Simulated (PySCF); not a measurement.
# C₅H₇NSSi: a tour of settings, part 2 of 2

PySCF 2.14.0. Atoms count from 0. The steps go on from the part before.

### 6 Indirect couplings: PBE0/pcseg-1

What the job is given:

```
{"job": {"kind": "j", "xc": "PBE0", "basis": "pcseg-1", "scf": {"level_shift": 0.1, "conv": 1e-08}}, "charge": 0, "multiplicity": 1}
Si     2.932123     0.342188    -0.106892
S      1.488983    -0.523008     1.242411
C     -0.096624    -0.282307     0.509771
C     -1.208635    -0.745329     1.210259
C     -2.460970    -0.569996     0.651690
N     -2.667226     0.015278    -0.517188
C     -1.609719     0.452609    -1.176058
C     -0.307610     0.334938    -0.717100
H      2.861639    -0.369011    -1.377493
H      4.165817     0.094986     0.615690
H      2.629290     1.760597    -0.254283
H     -1.083590    -1.228630     2.165687
H     -3.347439    -0.915667     1.166329
H     -1.812912     0.925704    -2.128045
H      0.512460     0.715638    -1.306689
```

Method: PBE0/pcseg-1 indirect spin-spin coupling, non-relativistic, gas phase.

Log:

```text
final grid: 128312 points
cycle   1  E = -936.5062737161  dE =  1.313e+00  |g| = 3.577e-01  |ddm| = 4.318e+00
cycle   2  E = -936.5159898471  dE = -9.716e-03  |g| = 3.661e-01  |ddm| = 1.027e+00
cycle   3  E = -936.5457858696  dE = -2.980e-02  |g| = 5.741e-02  |ddm| = 4.247e-01
cycle   4  E = -936.5466432653  dE = -8.574e-04  |g| = 2.595e-02  |ddm| = 1.186e-01
cycle   5  E = -936.5468189124  dE = -1.756e-04  |g| = 5.457e-03  |ddm| = 3.815e-02
cycle   6  E = -936.5468270529  dE = -8.141e-06  |g| = 1.796e-03  |ddm| = 8.819e-03
cycle   7  E = -936.5468278257  dE = -7.727e-07  |g| = 4.468e-04  |ddm| = 2.324e-03
cycle   8  E = -936.5468278725  dE = -4.680e-08  |g| = 1.874e-04  |ddm| = 7.431e-04
cycle   9  E = -936.5468278829  dE = -1.045e-08  |g| = 2.604e-05  |ddm| = 2.784e-04
cycle  10  E = -936.5468278833  dE = -3.511e-10  |g| = 1.172e-05  |ddm| = 7.712e-05
level shift removed, Fock matrix diagonalised once more
converged SCF energy = -936.5468278833

Indirect spin-spin couplings (Hz)
  i      j    bonds     total        FC       PSO       DSO        SD
  0 Si   1 S    1     13.306    11.964     3.378    -0.015    -2.021
  0 Si   2 C    2      2.526     2.341     0.178    -0.007     0.013
  0 Si   3 C    3     -3.411    -3.279    -0.116     0.046    -0.061
  0 Si   4 C    4     -0.716    -0.727    -0.035     0.037     0.009
  0 Si   6 C    4     -0.483    -0.503    -0.003     0.018     0.006
  0 Si   7 C    3     -5.893    -5.801    -0.030    -0.035    -0.028
  0 Si   8 H    1   -217.271  -217.420     1.098    -0.234    -0.715
  0 Si   9 H    1   -216.363  -216.505     1.088    -0.218    -0.728
  0 Si  10 H    1   -217.231  -217.380     1.099    -0.235    -0.715
  0 Si  12 H    5     -0.161    -0.238    -0.089     0.173    -0.008
  1 S    2 C    1    -13.259   -10.922    -2.396     0.060         -
  1 S    3 C    2      6.055     6.550    -0.501     0.006         -
  1 S    4 C    3      1.719     1.446     0.288    -0.015         -
  1 S    5 N    4     -0.519    -0.190    -0.023     0.007    -0.313
  1 S    6 C    3     -0.374    -0.552     0.194    -0.016         -
  1 S    7 C    2     -2.086    -1.099    -0.988     0.002         -
  1 S    8 H    2      0.875     0.910     0.015    -0.050         -
  1 S    9 H    2      8.850     8.765     0.108    -0.023         -
  1 S   10 H    2      0.831     0.870     0.010    -0.049         -
  1 S   11 H    3      1.674     1.803    -0.171     0.041         -
  1 S   12 H    4      0.851     0.824     0.100    -0.074         -
  1 S   13 H    4      0.311     0.285     0.107    -0.081         -
  1 S   14 H    3      0.551     0.730    -0.192     0.013         -
  2 C    3 C    1     77.309    83.473    -6.477     0.312         -
  2 C    4 C    2     -3.524    -3.679     0.122     0.033         -
  2 C    5 N    3     -5.098    -3.785    -0.146    -0.002    -1.165
  2 C    6 C    2     -4.070    -4.227     0.121     0.036         -
  2 C    7 C    1     76.975    83.203    -6.546     0.318         -
  2 C    8 H    3      0.338     0.402    -0.131     0.066         -
  2 C    9 H    3      6.465     6.841    -0.020    -0.355         -
  2 C   10 H    3      0.456     0.511    -0.131     0.076         -
  2 C   11 H    2     -3.515    -2.449    -0.943    -0.123         -
  2 C   12 H    3      7.718     7.906     0.231    -0.419         -
  2 C   13 H    3      7.370     7.554     0.231    -0.414         -
  2 C   14 H    2     -2.690    -1.655    -0.942    -0.093         -
  3 C    4 C    1     74.225    81.073    -7.114     0.266         -
  3 C    5 N    2      3.220     2.816    -0.141     0.013     0.532
  3 C    6 C    3     13.032    12.463     0.559     0.010         -
  3 C    7 C    2     -3.152    -3.354     0.185     0.017         -
  3 C    9 H    4      0.229     0.389     0.101    -0.261         -
  3 C   11 H    1    161.040   160.148    -0.145     1.037         -
  3 C   12 H    2      7.282     8.388    -0.809    -0.297         -
  3 C   13 H    4     -2.747    -2.608     0.311    -0.451         -
  3 C   14 H    3      4.262     4.449     0.262    -0.449         -
  4 C    5 N    1     -9.911   -14.671     5.515    -0.097    -0.659
  4 C    6 C    2     -7.223    -7.091    -0.095    -0.037         -
  4 C    7 C    3     13.002    12.428     0.564     0.010         -
  4 C    8 H    5     -0.174    -0.103     0.069    -0.140         -
  4 C    9 H    5      0.401     0.537     0.085    -0.221         -
  4 C   10 H    5     -0.164    -0.095     0.068    -0.137         -
  4 C   11 H    2     -0.260     1.033    -1.029    -0.264         -
  4 C   12 H    1    176.663   176.132    -0.469     1.000         -
  4 C   13 H    3     11.261    11.672     0.205    -0.615         -
  4 C   14 H    4     -1.628    -1.560     0.354    -0.422         -
  5 N    6 C    1    -10.157   -14.989     5.627    -0.097    -0.698
  5 N    7 C    2      3.259     2.821    -0.094     0.013     0.519
  5 N   11 H    3     -1.141    -1.317    -0.058     0.212     0.022
  5 N   12 H    2     -8.641    -9.749     1.049     0.120    -0.061
  5 N   13 H    2     -8.570    -9.689     1.064     0.119    -0.064
  5 N   14 H    3     -1.073    -1.264    -0.035     0.202     0.025
  6 C    7 C    1     73.176    79.847    -6.944     0.272         -
  6 C   11 H    4     -1.695    -1.621     0.368    -0.442         -
  6 C   12 H    3     11.174    11.581     0.210    -0.617         -
  6 C   13 H    1    176.170   175.618    -0.459     1.011         -
  6 C   14 H    2     -0.686     0.594    -1.080    -0.201         -
  7 C    8 H    4      0.809     0.722    -0.152     0.239         -
  7 C    9 H    4      1.193     1.470     0.008    -0.285         -
  7 C   10 H    4      0.836     0.744    -0.153     0.246         -
  7 C   11 H    3      4.354     4.552     0.267    -0.465         -
  7 C   12 H    4     -2.669    -2.532     0.309    -0.446         -
  7 C   13 H    2      7.131     8.199    -0.795    -0.273         -
  7 C   14 H    1    158.098   157.009    -0.041     1.130         -
  8 H    9 H    2      0.405     2.146     0.584    -2.324         -
  8 H   10 H    2      7.765     9.392     0.538    -2.164         -
  8 H   11 H    5     -0.557    -0.079     0.396    -0.874         -
  8 H   12 H    6     -0.349    -0.048     0.441    -0.742         -
  8 H   13 H    6      0.175     0.095     0.132    -0.053         -
  8 H   14 H    5      0.643    -0.440    -1.070     2.154         -
  9 H   10 H    2      0.211     1.954     0.583    -2.325         -
  9 H   11 H    5     -0.317     0.235     0.276    -0.827         -
  9 H   12 H    6     -0.367     0.072     0.388    -0.827         -
  9 H   13 H    6     -0.469     0.055     0.354    -0.878         -
  9 H   14 H    5     -1.494    -0.316     0.135    -1.313         -
 10 H   11 H    5     -0.542    -0.076     0.393    -0.859         -
 10 H   12 H    6     -0.347    -0.051     0.439    -0.735         -
 10 H   13 H    6      0.177     0.094     0.133    -0.050         -
 10 H   14 H    5      0.636    -0.452    -1.067     2.155         -
 11 H   12 H    3      4.089     4.165     0.256    -0.332         -
 11 H   13 H    5      0.209     0.900     1.219    -1.910         -
 11 H   14 H    4      0.396     1.089     1.197    -1.890         -
 12 H   13 H    4     -1.631    -0.875     1.309    -2.066         -
 12 H   14 H    5      0.190     0.847     1.193    -1.850         -
 13 H   14 H    3      4.089     4.055     0.151    -0.117         -
```

It took 37 s on 1 thread of Arm Neoverse V1, shared host; peak memory 0.83 GiB.

This basis has no tight s functions, so the Fermi-contact terms are rough.

Beyond four bonds or across contacts, the largest of 1 Hz or more: H9–H14 -1.5 Hz.

A choice of the couplings up to four bonds, sorted by the number of bonds, with means over like pairs; isotopes 13C, 1H, 15N, 33S, 29Si:

| pair | bonds | J (Hz) | Fermi contact (Hz) | dihedral (°) |
| --- | --- | --- | --- | --- |
| Si0–H8 | 1 | -217.0 | -217.1 | – |
| C4–H12 | 1 | 176.4 | 175.9 | – |
| C3–H11 | 1 | 159.6 | 158.6 | – |
| C2–C3 | 1 | 77.1 | 83.3 | – |
| C3–C4 | 1 | 73.7 | 80.5 | – |
| Si0–S1 | 1 | 13.3 | 12.0 | – |
| S1–C2 | 1 | -13.3 | -10.9 | – |
| C4–N5 | 1 | -10.0 | -14.8 | – |
| N5–H12 | 2 | -8.6 | -9.7 | – |
| C4–C6 | 2 | -7.2 | -7.1 | – |
| C3–H12 | 2 | 7.2 | 8.3 | – |
| C2–C4 | 2 | -3.8 | -4.0 | – |
| S1–H8 | 2 | 3.5 | 3.5 | – |
| C3–N5 | 2 | 3.2 | 2.8 | – |
| C3–C7 | 2 | -3.2 | -3.4 | – |
| C2–H11 | 2 | -3.1 | -2.1 | – |
| H8–H9 | 2 | 2.8 | 4.5 | – |
| C3–C6 | 3 | 13.0 | 12.4 | – |
| C4–H13 | 3 | 11.2 | 11.6 | 180 |
| C2–H12 | 3 | 7.5 | 7.7 | -180 |
| C2–N5 | 3 | -5.1 | -3.8 | – |
| Si0–C3 | 3 | -4.7 | -4.5 | – |
| C3–H14 | 3 | 4.3 | 4.5 | 180 |
| H11–H12 | 3 | 4.1 | 4.1 | 0 |
| C2–H8 | 3 | 2.4 | 2.6 | – |
| S1–H11 | 3 | 1.1 | 1.3 | 0 |
| C3–H13 | 4 | -2.7 | -2.6 | – |
| C4–H14 | 4 | -1.7 | -1.6 | – |
| H12–H13 | 4 | -1.6 | -0.9 | – |

Means hide unlike values in this fixed geometry: S1–H8 from 0.8 to 8.8 Hz; H8–H9 from 0.2 to 7.8 Hz; C2–H8 from 0.3 to 6.5 Hz. They hold only if the pairs exchange fast.

The spin-dipole term was solved for some atoms only; pairs without it lack that part.

The response was solved for the nuclei of C, H, N, Si alone, so couplings that need other nuclei can be missing.

Quadrupole couplings from the field gradients of the same density:

| atom | isotope | eQq/h (MHz) | η |
| --- | --- | --- | --- |
| S1 | 33S | -34.2 | 0.96 |
| N5 | 14N | -5.053 | 0.23 |

Shifts (BHandHLYP/6-311G**, unscaled) and these couplings together give the proton spectrum at 600 MHz below.

1H NMR δ 8.74 (d, J = 4.1 Hz, 2H), 7.26 (d, J = 4.1 Hz, 2H), 4.81 (s, 3H). The letters are first-order; like nuclei with unlike couplings give more lines.

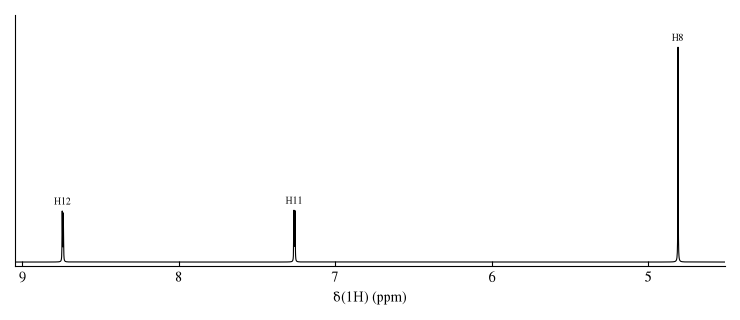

Simulated proton spectrum at 600 MHz, by exact diagonalisation of each spin system; lines 1.2 Hz wide, exchangeable protons uncoupled.

### 7 Side by side: electronic excitations

Excitations and ground-state properties, with basis size and wall time:

| run | lowest singlet (eV) | brightest (eV) | f | gap (eV) | α (Å³) | μ (D) | functions | time |
| --- | --- | --- | --- | --- | --- | --- | --- | --- |
| PBE0/pcSseg-0 | 4.73 | 5.61 | 0.218 | 6.30 | 13.45 | 3.02 | 94 | 24 s |
| wB97X/aug-cc-pVDZ | 5.37 | 5.81 | 0.275 | 10.07 | 16.64 | 2.46 | 255 | 53 s |

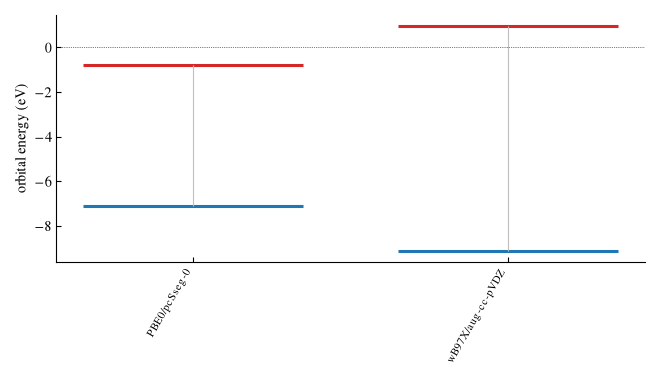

HOMO (blue) and LUMO (red) run by run.

### 8 Run by run: NMR shifts

Isotropic shieldings (ppm) of some atoms, chosen among heavy atoms and hydrogens apart, means over like atoms, with basis size and wall time:

| run | C2 | C3 | H11 | H8 | Si0 | S1 | N5 | functions | time |
| --- | --- | --- | --- | --- | --- | --- | --- | --- | --- |
| BHandHLYP/6-311G** | 31.8 | 62.4 | 25.03 | 27.48 | 417.8 | 604 | -80.4 | 202 | 34 s |
| LDA/6-311G** in benzene | 27.2 | 56.0 | 24.18 | 26.33 | 387.2 | 551 | -71.1 | 202 | 16 s |

### 9 Outcome

This closing draws on all 2 parts.

| quantity | value |
| --- | --- |
| lowest singlet (PBE0/pcSseg-0) | 4.73 eV (262 nm), f = 0.005 |
| brightest single state of those computed | state 4, 5.61 eV, f = 0.218 |
| 13C shifts against TMS (BHandHLYP/6-311G**, means over atoms taken as alike) | 158.2, 156.1, 127.6 ppm |
| 1H shifts against TMS (BHandHLYP/6-311G**, means over atoms taken as alike) | 8.74, 7.26, 4.81 ppm |
| 29Si shifts against TMS (BHandHLYP/6-311G**) | -58.2 ppm |
| 15N shifts against NH3 (BHandHLYP/6-311G**) | 354.0 ppm |
| shieldings of S (BHandHLYP/6-311G**) | S1 603.7 ppm |
| largest coupling of the table (PBE0/pcseg-1) | 1J(Si,H) Si0–H8, -217.0 Hz (mean over like pairs) |
| range of the lowest singlet | 4.73 to 5.37 eV |
| range of the shielding of S1 | 551 to 604 ppm |

**Reading.** Single values in the summary come from the first sound run of each kind (PBE0/pcSseg-0; BHandHLYP/6-311G**; PBE0/pcseg-1), which need not be the best level. The first singlet state (HOMO−1→LUMO 0.98) lies at 4.73 eV and is weak; of the 6 states computed, the strongest absorption comes from state 4 at 5.61 eV. At BHandHLYP/6-311G**: Shielding is most anisotropic at N5 (span 698 ppm, paramagnetic term -410 ppm). NICS(1)zz of -27 ppm above the planar ring from C2 marks a diatropic (aromatic) ring current. In the run at PBE0/pcseg-1, the largest coupling of the table is Si0–H8 (mean over like pairs), -217.0 Hz, of which the Fermi-contact term gives -217.1 Hz. Couplings across rotatable bonds belong to this one conformer; where others are populated, the observed values are averages. The lowest singlet runs from 4.73 eV (PBE0/pcSseg-0) to 5.37 eV (wB97X/aug-cc-pVDZ), while the orbital gap spans 6.30 to 10.07 eV. Some runs use the Tamm-Dancoff approximation and others full TDDFT, which shifts states apart from functional and basis. The lowest state need not be the same one in every run. Across the 2 runs the shielding of S1 moves most, between 551 (LDA/6-311G** in benzene) and 604 ppm (BHandHLYP/6-311G**). Couplings from bases without tight functions are rough.
